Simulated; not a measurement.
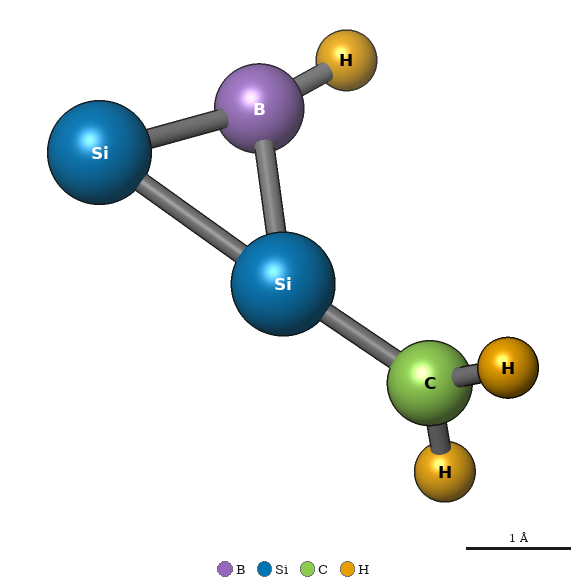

The picture shows a molecular structure as a ball-and-stick model. Every bond is drawn as one stick, whatever its order.

Which formula does it have?

Answer. CH₃BSi₂, 7 atoms: 1 carbon, 3 hydrogen, 1 boron and 2 silicon.

How many sets of symmetry-equivalent atoms are there?

Answer. 6: 1 B, 1 Si, 1 C, 1 Si, 1 H, 2 H.

What is the point group of this geometry?

Answer. Cs.

How many bonds of each kind are drawn?

Answer. 2 B–Si, 2 C–H, 1 B–H, 1 C–Si, 1 Si–Si. Sticks follow a distance rule.

The parts below concern this one geometry. Atoms keep their numbers from picture to picture. Computed geometry: PBE0-D4/def2-TZVP optimisation. No frequency run is at hand to confirm it as a minimum.

## Geometry

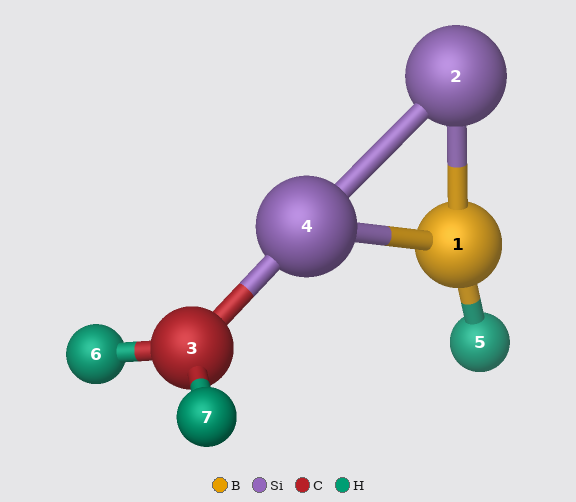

The atoms are numbered. No frequency run is at hand to confirm it as a minimum.

Give these bond angles: Si2–B1–Si4, Si2–B1–H5, Si4–B1–H5, B1–Si2–Si4, Si4–C3–H6, H6–C3–H7, B1–Si4–Si2, B1–Si4–C3, Si2–Si4–C3.

```json
{"angle": "Si2–B1–Si4", "degrees": "68.1"}
{"angle": "Si2–B1–H5", "degrees": "167.8"}
{"angle": "Si4–B1–H5", "degrees": "124.1"}
{"angle": "B1–Si2–Si4", "degrees": "59.6"}
{"angle": "Si4–C3–H6", "degrees": "121.9"}
{"angle": "H6–C3–H7", "degrees": "115.9"}
{"angle": "B1–Si4–Si2", "degrees": "52.4"}
{"angle": "B1–Si4–C3", "degrees": "125.7"}
{"angle": "Si2–Si4–C3", "degrees": "178.1"}
```

## Electronic properties

No frequency run is at hand to confirm it as a minimum. Method: RKS PBE0-D4/def2-TZVPP.

Predict the main results.

- HOMO energy (Kohn–Sham orbital): −6.69 eV
- LUMO energy (Kohn–Sham orbital): −2.96 eV
- HOMO–LUMO gap: 3.73 eV
- dispersion correction: −15.8 kJ/mol

## Dipole moment

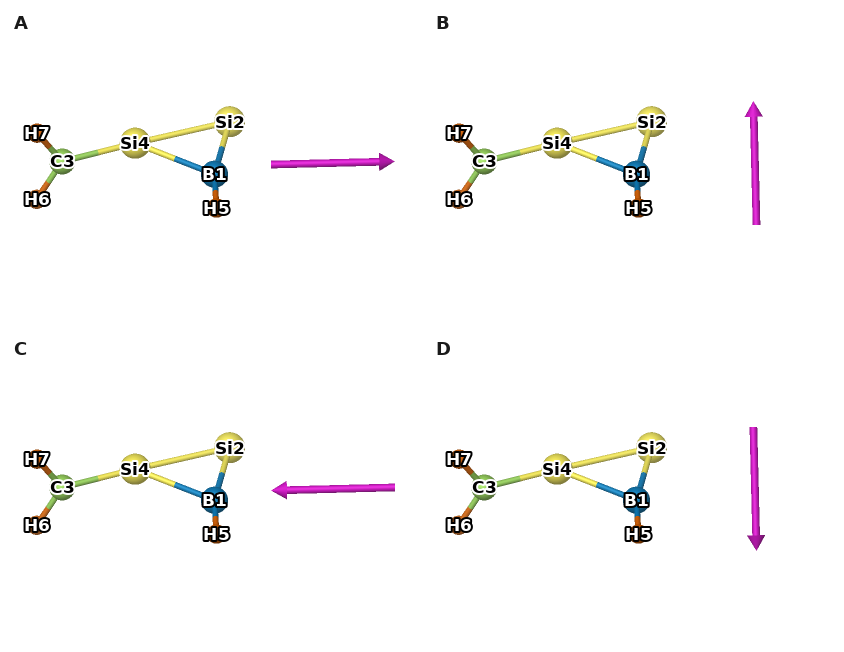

The same molecule four times, each with an arrow. No frequency run is at hand to confirm it as a minimum. Properties computed with RKS PBE0-D4/def2-TZVP.

Which arrow points along the dipole moment, from the negative to the positive end?

Answer. C. The dipole moment is 0.54 D; it points from the side of Si2 to the side of H6, H7 (the outermost atoms at the two ends).

## Charges

The questions are on Mulliken charges. No frequency run is at hand to confirm it as a minimum. Properties computed with RKS PBE0-D4/def2-TZVP.

Give the Mulliken charges atom by atom.

| atom | value (e) |
| --- | --- |
| B1 | 0.01 |
| Si2 | −0.09 |
| C3 | −0.46 |
| Si4 | 0.14 |
| H5 | 0.08 |
| H6 | 0.16 |
| H7 | 0.16 |

Mulliken values depend strongly on the basis set and can even reverse the polarity of a bond.

Wall times with 7 atoms in the input: PBE0-D4/def2-TZVPP, 5.5 s; PBE0-D4/def2-TZVP, 57 s. They ran on 2 threads of Arm Neoverse N1. Launch command: `dft run in.yaml --threads 2 --pin off --events-out ev --progress --plain --max-ram 4352MiB`. This isn't a like-for-like benchmark. The hosts were shared, so the times are rough. The program was a development build.
